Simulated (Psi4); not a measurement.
CF₂NSi: single-point calculation (part 1 of 2)

- system: CF₂NSi, multiplicity 2, SMILES N#C[Si](F)F
- method: B3LYP/def2-SVP, UKS, dispersion D3(BJ) (Psi4 1.11)

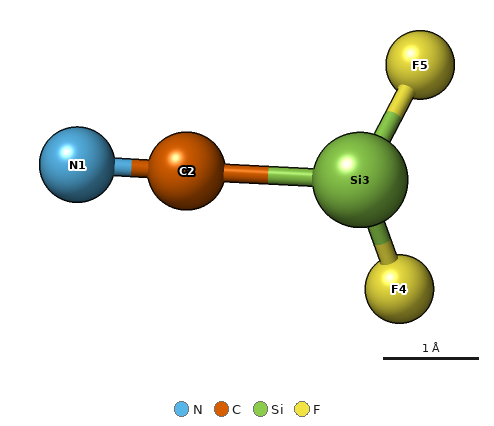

*The structure (ball-and-stick view, seen on its broad side; atoms are numbered from 1 in the order of the input).*

Bond lengths as drawn: C–N 1.15 Å, C–Si 1.84 Å and F–Si 1.34 to 1.58 Å.

Input file (job.py):
```python
import psi4

psi4.set_memory(1600000000)
psi4.set_num_threads(1)
psi4.core.set_output_file('output.dat', False)

molecule = psi4.geometry("""
0 2
N      2.28037787    -2.25492893     2.58268869
C      0.98950595    -1.23939011     1.15254396
Si    -0.77889976     0.23554113    -1.45716781
F     -3.12863057    -0.72263127    -1.43146754
F     -0.92648737     3.16612841    -0.90687957
units au
symmetry c1
""")

psi4.set_options({
    'basis': 'def2-SVP',
    'reference': 'uks',
})

psi4.set_options({'reference': 'uhf', 'stability_analysis': 'follow', 'max_attempts': 5})
psi4.energy('scf')
psi4.set_options({'reference': 'uks', 'stability_analysis': 'none', 'guess': 'read', 'guess_mix': False})

E = psi4.energy('B3LYP-D3(BJ)')
print('E =', round(E, 9))
for k, v in sorted(psi4.core.scalar_variables().items()):
    print(f'{k:45s} {v:18.10f}')
```

Machine: 1 thread of Intel Xeon @ 2.50GHz (Skylake/Cascade Lake), 96 GiB of memory available, shared host.

Launch command:
```bash
python job.py
```

What the program printed:
```
=> Loading Basis Set <=

    Name: DEF2-SVP
    Role: ORBITAL
    Keyword: BASIS

         ---------------------------------------------------------
                                   SCF
                              UHF Reference
                        1 Threads,   1525 MiB Core
         ---------------------------------------------------------

  ==> Geometry <==

    Molecular point group: c1
    Full point group: C1

    Geometry (in Bohr), charge = 0, multiplicity = 2:

       Center              X                  Y                   Z               Mass
    ------------   -----------------  -----------------  -----------------  -----------------
         N            2.878633204840    -2.326290862479     2.965348522653    14.003074004430
         C            1.587761284840    -1.310752042479     1.535203792653    12.000000000000
         SI          -0.180644425160     0.164179197521    -1.074507977347    27.976926534650
         F           -2.530375235160    -0.793993202479    -1.048807707347    18.998403162730
         F           -0.328232035160     3.094766477521    -0.524219737347    18.998403162730

  Running in c1 symmetry.

  Rotational constants: A =      0.28128  B =      0.10381  C =      0.08030 [cm^-1]
  Rotational constants: A =   8432.63357  B =   3112.17953  C =   2407.24714 [MHz]
  Nuclear repulsion =  209.878654010907496

  Charge       = 0
  Multiplicity = 2
  Electrons    = 45
  Nalpha       = 23
  Nbeta        = 22

  ==> Algorithm <==

  SCF Algorithm Type is DF.
  DIIS enabled.
  MOM disabled.
  Fractional occupation disabled.
  Guess Type is SAD.
  Energy threshold   = 1.00e-06
  Density threshold  = 1.00e-06
  Integral threshold = 1.00e-12

  ==> Primary Basis <==

  Basis Set: DEF2-SVP
    Blend: DEF2-SVP
    Number of shells: 32
    Number of basis functions: 74
    Number of Cartesian functions: 79
    Spherical Harmonics?: true
    Max angular momentum: 2

   => Loading Basis Set <=

    Name: (DEF2-SVP AUX)
    Role: JKFIT
    Keyword: DF_BASIS_SCF

  ==> Integral Setup <==

  DFHelper Memory: AOs need 0.020 GiB; user supplied 1.118 GiB.
  SCF_SUBTYPE=INCORE selected. In-core MEM_DF algorithm will be used.
  Using in-core AOs.

  ==> MemDFJK: Density-Fitted J/K Matrices <==

    J tasked:                   Yes
    K tasked:                   Yes
    wK tasked:                   No
    Memory [MiB]:              1144
    Algorithm:                 Core
    Schwarz Cutoff:           1E-12
    Mask sparsity (%):       1.8262
    Fitting Condition:        1E-10

   => Auxiliary Basis Set <=

  Basis Set: (DEF2-SVP AUX)
    Blend: DEF2-UNIVERSAL-JKFIT
    Number of shells: 138
    Number of basis functions: 434
    Number of Cartesian functions: 523
    Spherical Harmonics?: true
    Max angular momentum: 4

  Minimum eigenvalue in the overlap matrix is 4.0760651555E-03.
  Reciprocal condition number of the overlap matrix is 1.0405728556E-03.
    Using symmetric orthogonalization.

  ==> Pre-Iterations <==

  SCF Guess: Superposition of Atomic Densities via on-the-fly atomic UHF (no occupation information).

   -------------------------
    Irrep   Nso     Nmo
   -------------------------
     A         74      74
   -------------------------
    Total      74      74
   -------------------------

  ==> Iterations <==

                           Total Energy        Delta E     RMS |[F,P]|

   @DF-UHF iter SAD:  -578.89447065103434   -5.78894e+02   0.00000e+00
   @DF-UHF iter   1:  -579.64357958317316   -7.49109e-01   6.83352e-03 DIIS/ADIIS
   @DF-UHF iter   2:  -579.73056233875991   -8.69828e-02   5.22318e-03 DIIS/ADIIS
   @DF-UHF iter   3:  -579.79250823068935   -6.19459e-02   9.54129e-04 DIIS/ADIIS
   @DF-UHF iter   4:  -579.79734101384747   -4.83278e-03   4.54045e-04 DIIS/ADIIS
   @DF-UHF iter   5:  -579.79876462487118   -1.42361e-03   1.42698e-04 DIIS/ADIIS
   @DF-UHF iter   6:  -579.79896941198024   -2.04787e-04   7.19133e-05 DIIS
   @DF-UHF iter   7:  -579.79902435421275   -5.49422e-05   3.05704e-05 DIIS
   @DF-UHF iter   8:  -579.79903803255570   -1.36783e-05   1.36186e-05 DIIS
   @DF-UHF iter   9:  -579.79904055985469   -2.52730e-06   8.63620e-06 DIIS
   @DF-UHF iter  10:  -579.79904171073872   -1.15088e-06   6.85073e-06 DIIS
   @DF-UHF iter  11:  -579.79904292080778   -1.21007e-06   6.02547e-06 DIIS
   @DF-UHF iter  12:  -579.79904445844807   -1.53764e-06   5.38309e-06 DIIS
   @DF-UHF iter  13:  -579.79904659491126   -2.13646e-06   4.56851e-06 DIIS
   @DF-UHF iter  14:  -579.79904890450007   -2.30959e-06   3.55164e-06 DIIS
   @DF-UHF iter  15:  -579.79905035203967   -1.44754e-06   2.69838e-06 DIIS
   @DF-UHF iter  16:  -579.79905104263025   -6.90591e-07   2.08227e-06 DIIS
   @DF-UHF iter  17:  -579.79905140755000   -3.64920e-07   1.51081e-06 DIIS
   @DF-UHF iter  18:  -579.79905159713701   -1.89587e-07   7.63872e-07 DIIS
  Energy and wave function converged.

    Wavefunction stable under totally symmetric rotations.
    Lowest totally symmetric eigenvalue: 0.019224
    Lowest UHF->UHF stability eigenvalues:
       A 0.019224

    Stability analysis over.

  ==> Post-Iterations <==

   @Spin Contamination Metric:   8.398182053E-03
   @S^2 Expected:                7.500000000E-01
   @S^2 Observed:                7.583981821E-01
   @S   Expected:                5.000000000E-01
   @S   Observed:                5.000000000E-01

    Orbital Energies [Eh]
    ---------------------

    Alpha Occupied:

       1A    -68.883012     2A    -26.365781     3A    -26.314756
       4A    -15.609689     5A    -11.275008     6A     -6.260046
       7A     -4.376564     8A     -4.369012     9A     -4.364384
      10A     -1.735452    11A     -1.603638    12A     -1.232642
      13A     -0.897797    14A     -0.827948    15A     -0.818441
      16A     -0.784737    17A     -0.719851    18A     -0.694069
      19A     -0.683320    20A     -0.583738    21A     -0.513291
      22A     -0.503158    23A     -0.403668

    Alpha Virtual:

      24A      0.103970    25A      0.108365    26A      0.211523
      27A      0.256233    28A      0.264075    29A      0.304383
      30A      0.401209    31A      0.565184    32A      0.588435
      33A      0.632657    34A      0.706059    35A      0.717242
      36A      0.748279    37A      0.767510    38A      0.782755
      39A      0.858467    40A      0.888041    41A      0.998668
      42A      1.092697    43A      1.105237    44A      1.179685
      45A      1.226488    46A      1.410520    47A      1.442087
      48A      1.485140    49A      1.525390    50A      1.573847
      51A      1.634570    52A      1.675025    53A      1.804308
      54A      1.884842    55A      1.894048    56A      1.976797
      57A      2.002034    58A      2.045794    59A      2.575471
      60A      2.576552    61A      2.960362    62A      3.197255
      63A      3.212150    64A      3.326762    65A      3.336276
      66A      3.377380    67A      3.405761    68A      3.424027
      69A      3.538033    70A      3.580507    71A      3.705476
      72A      3.718202    73A      3.959295    74A      4.061778

    Beta Occupied:

       1A    -68.876320     2A    -26.362230     3A    -26.311109
       4A    -15.605385     5A    -11.274111     6A     -6.249048
       7A     -4.368992     8A     -4.360134     9A     -4.351954
      10A     -1.725911    11A     -1.593534    12A     -1.223537
      13A     -0.884904    14A     -0.819746    15A     -0.801284
      16A     -0.765325    17A     -0.702461    18A     -0.683481
      19A     -0.676763    20A     -0.571967    21A     -0.499314
      22A     -0.496380

    Beta Virtual:

      23A      0.024403    24A      0.121637    25A      0.139492
      26A      0.229551    27A      0.285608    28A      0.295025
      29A      0.319536    30A      0.460539    31A      0.589937
      32A      0.616171    33A      0.644688    34A      0.713881
      35A      0.719254    36A      0.783193    37A      0.785471
      38A      0.816577    39A      0.861491    40A      0.903091
      41A      1.011644    42A      1.099079    43A      1.117290
      44A      1.187658    45A      1.229409    46A      1.417225
      47A      1.446692    48A      1.492820    49A      1.531813
      50A      1.585498    51A      1.638198    52A      1.679103
      53A      1.809437    54A      1.881648    55A      1.891693
      56A      1.982270    57A      2.006680    58A      2.050255
      59A      2.585737    60A      2.586815    61A      2.965672
      62A      3.200455    63A      3.218314    64A      3.331267
      65A      3.339912    66A      3.382373    67A      3.409747
      68A      3.427877    69A      3.543816    70A      3.587911
      71A      3.709653    72A      3.723480    73A      3.964604
      74A      4.066868

    Final Occupation by Irrep:
              A
    DOCC [    22 ]
    SOCC [     1 ]
    NA   [    23 ]
    NB   [    22 ]

  @DF-UHF Final Energy:  -579.79905159713701

   => Energetics <=

    Nuclear Repulsion Energy =            209.8786540109074963
    One-Electron Energy =               -1220.3313885429770380
    Two-Electron Energy =                 430.6536829349325899
    Total Energy =                       -579.7990515971370087

  UHF NO Occupations:
  HONO-2 :   21  A 1.9996342
  HONO-1 :   22  A 1.9965678
  HONO-0 :   23  A 1.0000000
  LUNO+0 :   24  A 0.0034322
  LUNO+1 :   25  A 0.0003658
  LUNO+2 :   26  A 0.0001654
  LUNO+3 :   27  A 0.0000848

Computation Completed

Properties will be evaluated at   0.000000,   0.000000,   0.000000 [a0]

Properties computed using the SCF density matrix

 Multipole Moments:

 ------------------------------------------------------------------------------------
     Multipole            Electronic (a.u.)      Nuclear  (a.u.)        Total (a.u.)
 ------------------------------------------------------------------------------------

 L = 1.  Multiply by 2.5417464519 to convert [e a0] to [Debye]
 Dipole X            :         -1.9615105            1.4205128           -0.5409977
 Dipole Y            :          1.1933748           -1.1430801            0.0502948
 Dipole Z            :         -1.8314664            0.7683037           -1.0631627
 Magnitude           :                                                    1.1939527

 ------------------------------------------------------------------------------------

	total time  =          2 seconds =       0.03 minutes

   => Loading Basis Set <=

    Name: DEF2-SVP
    Role: ORBITAL
    Keyword: BASIS

   => B3LYP-D3(BJ): Empirical Dispersion <=

        s6 =       1.000000
        s8 =       1.988900
        a1 =       0.398100
        a2 =       4.421100

         ---------------------------------------------------------
                                   SCF
                              UKS Reference
                        1 Threads,   1525 MiB Core
         ---------------------------------------------------------

  ==> Geometry <==

    Molecular point group: c1
    Full point group: C1

    Geometry (in Bohr), charge = 0, multiplicity = 2:
```

Cost: the Psi4 run behind this (5 atoms in its input) took 11 s of wall time on one thread of Intel Xeon Platinum 8259CL (Skylake/Cascade Lake). The machine was shared, so the time is rough.
